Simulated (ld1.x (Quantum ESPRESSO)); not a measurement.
# A TM potential for nitrogen, from input to tests

Task: generate the file, and judge it by its errors in other configurations, its logarithmic derivatives, its ghosts and its cutoff.

The numbers are computed with ld1.x (Quantum ESPRESSO) 7.5 (PBE, scalar-relativistic, spin-unpolarised reference atom).

## 1. The atom and the settings

The settings as typed:

```
element                 : nitrogen (N, Z = 7)
type                    : norm-conserving Troullier–Martins (Kleinman–Bylander form)
frozen core             : [He]
valence charge          : 5
reference configuration : 2s2 2p2 (charge +1)
partial waves           : 2s (bound): rc 0.70 bohr; 2p (bound): rc 1.30 bohr
local potential         : all-electron potential smoothed inside 1.15 bohr (lloc = -1)
core correction         : not asked for
```

The nodes and maxima of the atom's own shells, from an earlier all-electron run, set the scale for the radii.

All-electron outer shells of the reference configuration (PBE, scalar-relativistic, ld1.x):

```csv
shell,level (eV),outermost node (bohr),outermost maximum (bohr)
1s,-401.68,–,0.15
2s,-32.46,0.32,0.99
2p,-20.69,–,0.92
3d,-1.92,–,5.64
```

## 2. The generation run

Contents of N.in:

```
 &input
   title='N', zed=7., rel=1, dft='PBE', iswitch=3,
   config='[He] 2s2 2p2',
   nld=2, rlderiv=1.40, eminld=-4.0, emaxld=5.0, deld=0.02
 /
 &inputp
   pseudotype=2, tm=.true., lloc=-1, rcloc=1.15,
   nlcc=.false.,
   file_pseudopw='N.UPF', file_wfcaegen='ae.wfc', file_wfcncgen='nc.wfc', file_beta='beta', file_chi='chi'
 /
2
2S  1  0   2.00   0.00  0.70  0.70  0.0
2P  2  1   2.00   0.00  1.30  1.30  0.0
 &test
   configts(1)='2s2 2p2'
 /
```

Launch:

```bash
ld1.x < N.in > N.out
```

Output in N.out (without the banner and most projector matrices):

```text
     Program LD1 v.7.5
     --------------------------- All-electron run ----------------------------

     N
     scalar relativistic calculation

     atomic number is  7.00
     dft =PBE   lsd =0 sic =0 latt =0  beta=0.20 tr2=1.0E-14
     Exchange-correlation= PBE
                           (   1   4   3   4   0   0   0)
     mesh =1085 r(mesh) =  99.89202 a.u. xmin = -7.00 dx = 0.01250
     1 Ry =  13.60569312 eV, c = 137.03599908

     n l     nl                  e(Ry)          e(Ha)          e(eV)
     1 0     1S 1( 2.00)       -29.5229       -14.7614      -401.6791
     2 0     2S 1( 2.00)        -2.3859        -1.1930       -32.4622
     2 1     2P 1( 2.00)        -1.5206        -0.7603       -20.6884

     final scf error:  1.6E-15 reached in  19 iterations

     Etot =    -107.907526 Ry,     -53.953763 Ha,   -1468.156688 eV

     Ekin =     107.738032 Ry,      53.869016 Ha,    1465.850603 eV
     Encl =    -247.794457 Ry,    -123.897228 Ha,   -3371.415339 eV
     Eh   =      44.521546 Ry,      22.260773 Ha,     605.746486 eV
     Exc  =     -12.372647 Ry,      -6.186323 Ha,    -168.338437 eV

     normalization and overlap integrals

     s(1S/1S) =  1.000000  <r> =   0.2296  <r2> =    0.0713  r(max) =   0.1483
     s(2S/2S) =  1.000000  <r> =   1.2447  <r2> =    1.8543  r(max) =   0.9916
     s(2P/2P) =  1.000000  <r> =   1.2761  <r2> =    2.0630  r(max) =   0.9200

     ------------------------ End of All-electron run ------------------------

     --------------------- Generating NC pseudopotential ---------------------

      Generating local potential from pseudized AE potential:
      Matching radius rcloc =   1.1500

      Local pseudo, rcloc= 1.138 Estimated cut-off energy=    18.09 Ry

      Wfc   2S  rcut= 0.708  Using Troullier-Martins method

      Wfc   2P  rcut= 1.289  Using Troullier-Martins method

     ------------------- End of pseudopotential generation -------------------

     [... the all-electron block is printed once more ...]


     Computing logarithmic derivative in   1.39844
     Computing logarithmic derivative in   1.39844
     Computing the partial wave expansion
     R is outside the sphere for l=    0 j= 0.00
     R is outside the sphere for l=    1 j= 0.00

     ---------------------- Testing the pseudopotential ----------------------

     N
     scalar relativistic calculation

     atomic number is  7.00   valence charge is  5.00
     dft =PBE   lsd =0 sic =0 latt =0  beta=0.20 tr2=1.0E-14
     mesh =1085 r(mesh) =  99.89202 xmin = -7.00 dx = 0.01250

     n l     nl             e AE (Ry)        e PS (Ry)    De AE-PS (Ry)
     1 0     2S   1( 2.00)       -2.38592       -2.38592       -0.00001
     2 1     2P   1( 2.00)       -1.52057       -1.52058        0.00001

     eps = 1.1E-16  iter =  6

     Etot =    -107.907526 Ry,     -53.953763 Ha,   -1468.156688 eV
     Etotps =   -18.292883 Ry,      -9.146441 Ha,    -248.887351 eV

     Ekin =      11.025834 Ry,       5.512917 Ha,     150.014115 eV
     Encl =     -37.214379 Ry,     -18.607190 Ha,    -506.327421 eV
     Ehrt =      11.551185 Ry,       5.775593 Ha,     157.161883 eV
     Ecxc =      -3.675503 Ry,      -1.837751 Ha,     -50.007762 eV
     Epseu=       0.019979 Ry,       0.009990 Ha,       0.271835 eV

     ---------------------- End of pseudopotential test ----------------------
```

It took 1.3 s on 1 thread of Neoverse-V1, shared host. (Generation and the later configuration tests together.)

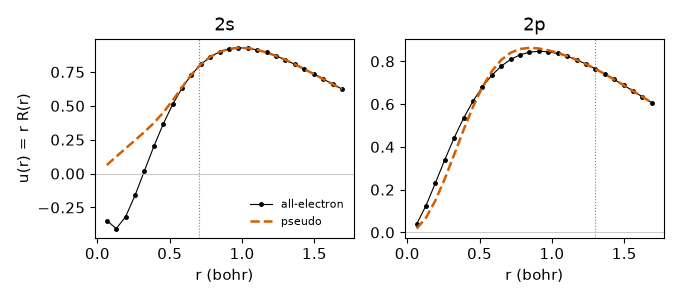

All-electron and pseudo partial waves (2s, 2p), with the matching radii dotted. The curves join 26 sampled radii.

## 3. Configuration tests

Contents of N.test.in:

```
 &input
   title='N', zed=7., rel=1, dft='PBE', iswitch=2,
   config='[He] 2s2 2p2'
 /
 &test
   file_pseudo='N.UPF', nconf=8,
   configts(1)='2s2 2p2',
   configts(2)='2s2 2p3',
   configts(3)='2s2 2p1',
   configts(4)='2s2 2p0',
   configts(5)='2s1 2p3',
   configts(6)='2s2 2p2.5',
   configts(7)='2s2 2p3.3',
   configts(8)='2s1 2p0'
 /
```

Launch:

```bash
ld1.x < N.test.in > N.test.out
```

N.test.out, the pseudopotential blocks:

```text
     ---------------------- Testing the pseudopotential ----------------------

     N
     scalar relativistic calculation

     atomic number is  7.00   valence charge is  5.00
     dft =PBE   lsd =0 sic =0 latt =0  beta=0.20 tr2=1.0E-14
     mesh =1085 r(mesh) =  99.89202 xmin = -7.00 dx = 0.01250

     n l     nl             e AE (Ry)        e PS (Ry)    De AE-PS (Ry)
     1 0     2S   1( 2.00)       -2.38592       -2.38592       -0.00001
     2 1     2P   1( 2.00)       -1.52057       -1.52058        0.00001

     eps = 1.2E-17  iter =  6

     Etot =    -107.907526 Ry,     -53.953763 Ha,   -1468.156687 eV
     Etotps =   -18.292883 Ry,      -9.146441 Ha,    -248.887352 eV

     Ekin =      11.025834 Ry,       5.512917 Ha,     150.014114 eV
     Encl =     -37.214379 Ry,     -18.607190 Ha,    -506.327421 eV
     Ehrt =      11.551185 Ry,       5.775593 Ha,     157.161883 eV
     Ecxc =      -3.675503 Ry,      -1.837751 Ha,     -50.007762 eV
     Epseu=       0.019979 Ry,       0.009990 Ha,       0.271835 eV

     ---------------------- End of pseudopotential test ----------------------

     ---------------------- Testing the pseudopotential ----------------------

     N
     [...]
     n l     nl             e AE (Ry)        e PS (Ry)    De AE-PS (Ry)
     1 0     2S   1( 2.00)       -1.36581       -1.36444       -0.00137
     2 1     2P   1( 3.00)       -0.52111       -0.52170        0.00060

     eps = 6.2E-15  iter = 14

     Etot =    -108.906480 Ry,     -54.453240 Ha,   -1481.748142 eV
     Etotps =   -19.292501 Ry,      -9.646250 Ha,    -262.487842 eV
     dEtot_ae =      -0.998954 Ry
     dEtot_ps =      -0.999618 Ry,   Delta E=       0.000664 Ry

     [...]
     ---------------------- End of pseudopotential test ----------------------

     ---------------------- Testing the pseudopotential ----------------------

     N
     [...]
     n l     nl             e AE (Ry)        e PS (Ry)    De AE-PS (Ry)
     1 0     2S   1( 2.00)       -3.61318       -3.61140       -0.00177
     2 1     2P   1( 1.00)       -2.75706       -2.74749       -0.00957  !

     eps = 9.8E-15  iter = 21

     Etot =    -105.786813 Ry,     -52.893407 Ha,   -1439.302915 eV
     Etotps =   -16.175592 Ry,      -8.087796 Ha,    -220.080142 eV
     dEtot_ae =       2.120713 Ry
     dEtot_ps =       2.117291 Ry,   Delta E=       0.003422 Ry

     [...]
     ---------------------- End of pseudopotential test ----------------------

     ---------------------- Testing the pseudopotential ----------------------

     N
     [...]
     n l     nl             e AE (Ry)        e PS (Ry)    De AE-PS (Ry)
     1 0     2S   1( 2.00)       -5.00709       -4.98917       -0.01792  !
     2 1     2P   1( 0.00)       -4.19522       -4.14793       -0.04729  !

     eps = 6.5E-15  iter = 16

     Etot =    -102.326325 Ry,     -51.163163 Ha,   -1392.220578 eV
     Etotps =   -12.739688 Ry,      -6.369844 Ha,    -173.332287 eV
     dEtot_ae =       5.581201 Ry
     dEtot_ps =       5.553195 Ry,   Delta E=       0.028006 Ry

     [...]
     ---------------------- End of pseudopotential test ----------------------

     ---------------------- Testing the pseudopotential ----------------------

     N
     [...]
     n l     nl             e AE (Ry)        e PS (Ry)    De AE-PS (Ry)
     1 0     2S   1( 1.00)       -2.39419       -2.39358       -0.00060
     2 1     2P   1( 3.00)       -1.52782       -1.53047        0.00265

     eps = 9.1E-15  iter =  9

     Etot =    -107.041641 Ry,     -53.520820 Ha,   -1456.375713 eV
     Etotps =   -17.428820 Ry,      -8.714410 Ha,    -237.131180 eV
     dEtot_ae =       0.865886 Ry
     dEtot_ps =       0.864063 Ry,   Delta E=       0.001823 Ry

     [...]
     ---------------------- End of pseudopotential test ----------------------

     ---------------------- Testing the pseudopotential ----------------------

     N
     [...]
     n l     nl             e AE (Ry)        e PS (Ry)    De AE-PS (Ry)
     1 0     2S   1( 2.00)       -1.84634       -1.84574       -0.00061
     2 1     2P   1( 2.50)       -0.98810       -0.98888        0.00078

     eps = 8.9E-15  iter = 11

     Etot =    -108.532115 Ry,     -54.266058 Ha,   -1476.654655 eV
     Etotps =   -18.917751 Ry,      -9.458876 Ha,    -257.389121 eV
     dEtot_ae =      -0.624589 Ry
     dEtot_ps =      -0.624868 Ry,   Delta E=       0.000279 Ry

     [...]
     ---------------------- End of pseudopotential test ----------------------

     ---------------------- Testing the pseudopotential ----------------------

     N
     [...]
     n l     nl             e AE (Ry)        e PS (Ry)    De AE-PS (Ry)
     1 0     2S   1( 2.00)       -1.11160       -1.10982       -0.00178
     2 1     2P   1( 3.30)       -0.27726       -0.27758        0.00032

     eps = 3.0E-15  iter = 11

     Etot =    -109.025475 Ry,     -54.512738 Ha,   -1483.367158 eV
     Etotps =   -19.411643 Ry,      -9.705821 Ha,    -264.108854 eV
     dEtot_ae =      -1.117949 Ry
     dEtot_ps =      -1.118760 Ry,   Delta E=       0.000811 Ry

     [...]
     ---------------------- End of pseudopotential test ----------------------

     ---------------------- Testing the pseudopotential ----------------------

     N
     [...]
     n l     nl             e AE (Ry)        e PS (Ry)    De AE-PS (Ry)
     1 0     2S   1( 1.00)       -6.43650       -6.40165       -0.03484  !
     2 1     2P   1( 0.00)       -5.70130       -5.60385       -0.09744  !

     eps = 4.7E-15  iter = 17

     Etot =     -96.606746 Ry,     -48.303373 Ha,   -1314.401743 eV
     Etotps =    -7.045026 Ry,      -3.522513 Ha,     -95.852463 eV
     dEtot_ae =      11.300780 Ry
     dEtot_ps =      11.247857 Ry,   Delta E=       0.052923 Ry

     [...]
     ---------------------- End of pseudopotential test ----------------------
```

Energies count from the reference configuration 2s2 2p2; the error is all-electron less pseudo. The frozen-core shift comes from a second all-electron run, not shown, with the core orbitals held at their reference shape; it is that run's ΔE less the relaxed one.

```tsv
valence configuration	charge	ΔE all-electron (eV)	error AE − PS (meV)	frozen-core shift (meV)
2s2 2p3	0	-13.591	+9.0	+0.1
2s2 2p1	+2	28.854	+47	+1.0
2s2 2p0	+3	75.936	+381	+7.9
2s1 2p3	+1	11.781	+25	+0.5
2s2 2p2.5	+0.5	-8.498	+3.8	0.0
2s2 2p3.3	-0.3	-15.210	+11	+0.1
2s1 2p0	+4	153.755	+720	+29
```

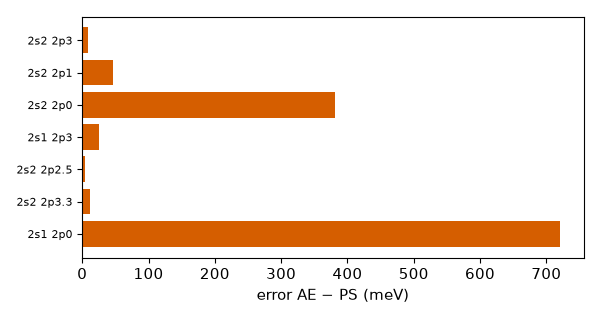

Error of the potential in each test configuration.

## 4. Logarithmic derivatives

Taken from the files of the generation run. The phase is arctan(r·u′/u) with u = r·R, unwrapped, with energies in Ry. A pole is an energy at which the radial function vanishes at the test radius. The pseudo phase is shifted by a multiple of π to meet the all-electron one at the reference energy. Levels narrower than the energy grid can be missing from the poles. The last column is the largest difference on the grid between −1 and +1 Ry.

| channel | radius (bohr) | reference (Ry) | poles AE | poles PS | window around the reference with phases within 0.05 rad (Ry) | largest difference near zero (rad) |
| --- | --- | --- | --- | --- | --- | --- |
| s | 1.40 | -2.39 | 0.89 | 0.85 | the whole range | 0.003 |
| p | 1.40 | -1.52 | 0.95 | 0.98 | the whole range | 0.004 |

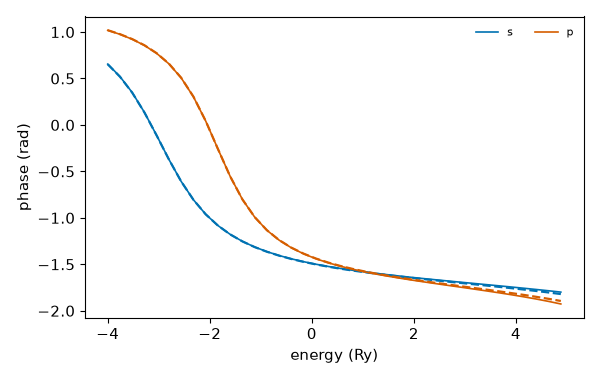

All-electron (solid) and pseudo (dashed) phases against energy.

## 5. Plane-wave convergence, by spherical Bessel functions

A separate test, outside the generator: the pseudo-atom's Hamiltonian at the reference potential is diagonalised in spherical Bessel functions j_l(qr) that vanish at 20 bohr, with q² up to the cutoff.

All-electron valence levels (Ry): 2s -2.3859, 2p -1.5206. The lowest levels of each channel (Ry) by cutoff; the last column sums, over occupied levels, occupation times the distance from the level at 400 Ry. A positive value at high cutoff is not a bound level.

```tsv
cutoff (Ry)	s #1	p #1	d #1	f #1	Σ f·Δε (mRy)
8	-2.2378	-0.8963	-0.1395	-0.0423	1544.4
18	-2.2737	-1.2046	-0.1401	-0.0423	856.0
35	-2.3500	-1.4437	-0.1402	-0.0423	225.2
55	-2.3673	-1.5113	-0.1402	-0.0423	55.5
90	-2.3718	-1.5203	-0.1402	-0.0423	28.6
140	-2.3831	-1.5206	-0.1402	-0.0423	5.4
230	-2.3846	-1.5206	-0.1402	-0.0423	2.3
300	-2.3856	-1.5206	-0.1402	-0.0423	0.3
400	-2.3858	-1.5206	-0.1402	-0.0423	0.0
```

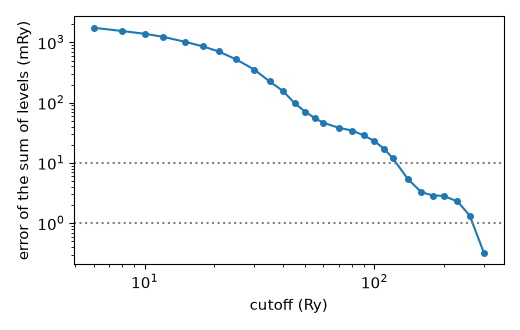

Occupation-weighted error of the valence levels against the cutoff; the dotted lines mark 10 and 1 mRy.

The sum stays within 10 mRy from 140 Ry and within 1 mRy from 300 Ry. The sum leaves out empty levels, which can need more. Ghost test: no level below the all-electron spectrum of its channel (s, p, d, f tested).

## 6. Outcome

| quantity | value |
| --- | --- |
| cutoffs for 10 and 1 mRy, occupied levels | 140 Ry and 300 Ry |
| bound ghosts | none found |
| largest test error (AE − PS) | +720 meV, for 2s1 2p0 |
| largest phase difference near zero energy, channels read | 0.004 rad |

By total energies transferability is poor: the largest error is 720 meV on 153.8 eV, for 2s1 2p0. That test lies far up in energy; among those under 40 eV, nearer to bonding, the largest error is 47 meV. Freezing the core alone would shift it much less, so the error comes from the pseudisation. By its cutoff, 140 Ry for the looser tolerance, it is very hard. The slowest occupied level is 2s: taken alone it needs 260 Ry to come within 1 mRy, against 80 Ry for 2p. No bound ghost shows below the valence levels. Near zero energy the phases of the channels with partial waves agree within 0.004 rad. All of this concerns the isolated atom, not yet a solid.
